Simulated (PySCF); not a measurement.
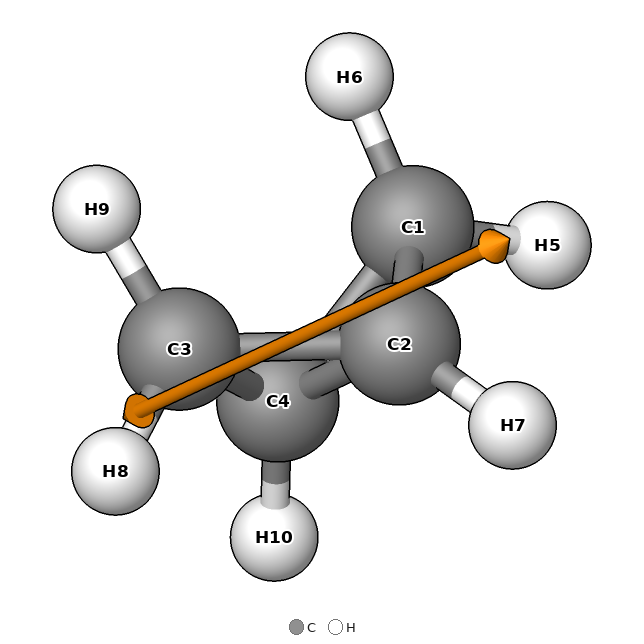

The double arrow shows the direction of the transition dipole to excited singlet state 5 (its length means nothing). Computed geometry: PBE0-D3(BJ)/def2-SVP optimisation. No frequency run is at hand to confirm it as a minimum. Level of theory: TDDFT ωB97X-D/def2-SVPD, vertical, gas phase, core orbitals frozen in the response (PySCF 2.14.0).

Question: How is the transition polarised?

Answer: Nearly parallel to the C2–C4 bond.

Question: Where does the transition lie, and how strong is it?

Answer: 8.56 eV (145 nm), oscillator strength 0.076, mainly HOMO → LUMO+4 (weight 0.92); transition dipole 1.53 D.

Timing: the TDDFT wB97X-D/def2-SVPD run behind this (10 atoms in its input) needed 6.9 s of wall time on one thread of AMD EPYC 7B13, with a peak memory of 0.58 GiB. The host was shared, so the time is rough.
